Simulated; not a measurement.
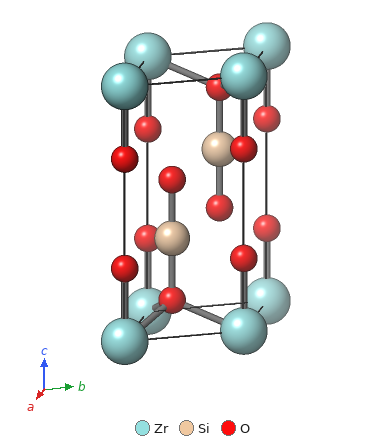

Shown here is a ball-and-stick view of the crystal, taken slightly off an axis. One simulation cell is framed, with atoms on its boundary repeated.

The run was set up as follows:
```yaml
crystal:
  lattice:
    - [3.5803680024, 0.0, 0.0]
    - [-1.7901840012, 3.100689645, 0.0]
    - [0.0, 0.0, 7.4484819053]
  atoms:
    - { symbol: Zr, position: [0.0, 0.0, 0.0] }
    - { symbol: Si, position: [0.3333333333, 0.6666666667, 0.6488988786] }
    - { symbol: Si, position: [0.6666666667, 0.3333333333, 0.3511011214] }
    - { symbol: O, position: [0.3333333333, 0.6666666667, 0.8913126418] }
    - { symbol: O, position: [0.6666666667, 0.3333333333, 0.5814892098] }
    - { symbol: O, position: [0.0, 0.0, 0.2850903219] }
    - { symbol: O, position: [0.0, 0.0, 0.7149096781] }
    - { symbol: O, position: [0.3333333333, 0.6666666667, 0.4185107902] }
    - { symbol: O, position: [0.6666666667, 0.3333333333, 0.1086873582] }
basis:
  ecutwfc: 420
kpoints:
  mp_grid: { grid: [12, 12, 4] }
  band_path:
    path:
      - [[0.0, 0.0, 0.0], [0.5, 0.0, 0.0], [0.33333333, 0.33333333, 0.0], [0.0, 0.0, 0.0], [0.0, 0.0, 0.5], [0.5, 0.0, 0.5], [0.33333333, 0.33333333, 0.5], [0.0, 0.0, 0.5]]
      - [[0.5, 0.0, 0.5], [0.5, 0.0, 0.0]]
      - [[0.33333333, 0.33333333, 0.5], [0.33333333, 0.33333333, 0.0]]
    npoints: 14
hamiltonian:
  xc: pbe
scf:
  occupations: { method: gaussian, width: 0.02 }
  n_extra_bands: 22
output:
  forces: true
  stress: true
  eigenvalues: true
  populations: true
  dos: { projected: true, de: 0.02, nscf_kmesh: { grid: [18, 18, 6] } }
  bader: true
  write_density: true
  write_potential: true
  elf: true
  volumetric_format: npy
```
Run as:
```sh
dft run input.yaml --threads 1 --pin off --max-ram 2560MiB --backend cpu --events-out ev --progress --plain --runs-dir out
```

Setup: DFT PBE, scalar-relativistic, plane waves, PAW; an energy cutoff of 420 eV, the zone sampled with 12×12×4 points, Gaussian smearing of 0.02 eV, no spin polarisation.

Q: How are the electrons shared out in a Bader analysis?

A: Zr +2.60 e; Si +3.05 e; O -1.53 to -1.38 e.

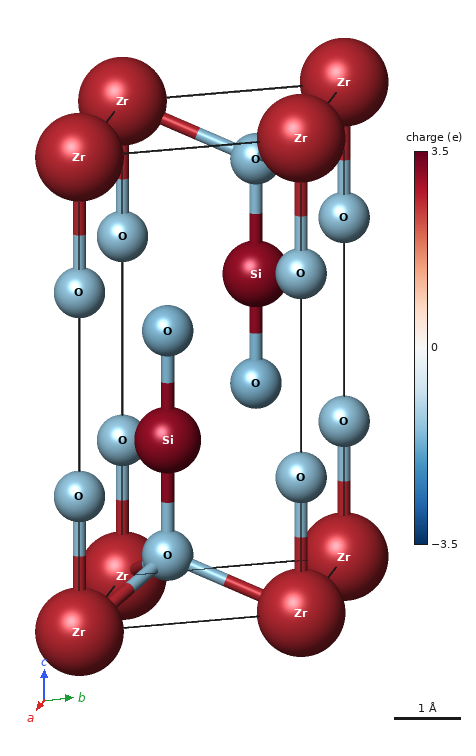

The atoms coloured by those charges.

The starting point was a structure type filled with these elements by a generator (whether the compound takes this form wasn't checked). Earlier steps of the study may have refined or changed the cell and positions. It went into a calculation with the program.

Cost: the PBE single point behind this (9 atoms in its input) took 2 min on one thread of Intel Xeon at 2.7 GHz, with a peak memory of 0.71 GiB. The host was shared with other jobs. The program was a development build.
